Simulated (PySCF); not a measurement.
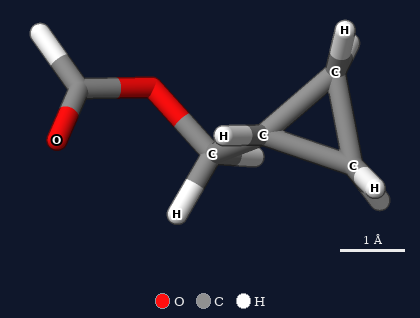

The structure (stick view, seen at a tilt).

# C5H8O2: excited-state calculation

- system: C5H8O2
- method: TDA X3LYP/6-31G, vertical, gas phase, core orbitals frozen in the response (PySCF 2.14.0)

The run did not end well. The geometry comes from this level: GFN2-xTB.

### Input file
```
{"job": {"kind": "uv", "xc": "X3LYP", "basis": "6-31G", "nstates": 1, "ntriplets": 2, "tda": true, "scf": {"diis": false, "max_cycle": 72}}, "charge": 0, "multiplicity": 1}
O      2.767153     0.572412     0.510103
C      2.559009    -0.554288     0.168701
O      1.521682    -1.002183    -0.510306
C      0.512515    -0.043854    -0.866945
C     -0.425077     0.223379     0.284028
C     -1.858029     0.559623    -0.000298
C     -1.507291    -0.767026     0.596644
H      3.237142    -1.401117     0.373310
H      1.005789     0.883565    -1.179237
H     -0.017642    -0.490261    -1.710082
H      0.053249     0.724156     1.116247
H     -2.340158     1.296188     0.623066
H     -2.177183     0.588037    -1.030895
H     -1.750807    -0.948350     1.631793
H     -1.584767    -1.643602    -0.028042
```

The first line tells a small driver script what to run in PySCF; the rest is the geometry in Å.

Machine: 1 CPU thread, shared host.

Launch command:
```bash
OMP_NUM_THREADS=1 python <driver script> task.json out
```

### Output
```
final grid: 121432 points
cycle   1  E = -345.3107305143  dE =  1.319e+00  |g| = 9.178e-01  |ddm| = 3.695e+00
cycle   2  E = -344.8425376555  dE =  4.682e-01  |g| = 1.788e+00  |ddm| = 2.416e+00
cycle   3  E = -344.2014684989  dE =  6.411e-01  |g| = 2.446e+00  |ddm| = 3.274e+00
cycle   4  E = -336.2518326875  dE =  7.950e+00  |g| = 4.580e+00  |ddm| = 1.396e+01
cycle   5  E = -314.5866123630  dE =  2.167e+01  |g| = 6.467e+00  |ddm| = 1.766e+01
cycle   6  E = -288.0545798091  dE =  2.653e+01  |g| = 7.827e+00  |ddm| = 2.158e+01
cycle   7  E = -264.7615551079  dE =  2.329e+01  |g| = 7.802e+00  |ddm| = 3.619e+01
cycle   8  E = -237.0552667345  dE =  2.771e+01  |g| = 7.620e+00  |ddm| = 6.116e+01
cycle   9  E = -217.3204567251  dE =  1.973e+01  |g| = 7.296e+00  |ddm| = 6.860e+01
cycle  10  E = -149.4029662384  dE =  6.792e+01  |g| = 7.436e+00  |ddm| = 5.869e+01
[... 52 cycles left out ...]
cycle  63  E = -148.3000671227  dE = -1.841e+01  |g| = 6.821e+00  |ddm| = 8.701e+01
cycle  64  E = -129.8931708892  dE =  1.841e+01  |g| = 7.610e+00  |ddm| = 8.701e+01
cycle  65  E = -148.3000671228  dE = -1.841e+01  |g| = 6.821e+00  |ddm| = 8.701e+01
cycle  66  E = -129.8931708892  dE =  1.841e+01  |g| = 7.610e+00  |ddm| = 8.701e+01
cycle  67  E = -148.3000671227  dE = -1.841e+01  |g| = 6.821e+00  |ddm| = 8.701e+01
cycle  68  E = -129.8931708892  dE =  1.841e+01  |g| = 7.610e+00  |ddm| = 8.701e+01
cycle  69  E = -148.3000671228  dE = -1.841e+01  |g| = 6.821e+00  |ddm| = 8.701e+01
cycle  70  E = -129.8931708892  dE =  1.841e+01  |g| = 7.610e+00  |ddm| = 8.701e+01
cycle  71  E = -148.3000671227  dE = -1.841e+01  |g| = 6.821e+00  |ddm| = 8.701e+01
cycle  72  E = -129.8931708892  dE =  1.841e+01  |g| = 7.610e+00  |ddm| = 8.701e+01
SCF not converged, last energy = -129.8931708892
```

### Outcome

```tsv
quantity	value
outcome	not converged
total energy	−129.893171 hartree
HOMO	−86.34 eV
LUMO	−84.95 eV
dipole moment	433.15 D
wall time	22 s
peak memory	0.53 GiB
```

### What went wrong

Some settings of this run were drawn to be unusual or wrong. The run did not converge. At least one of its steps failed, so the values that rest on that step are not results.

Hardware used: one thread of Intel Xeon Platinum 8488C. The machine was shared with other jobs.
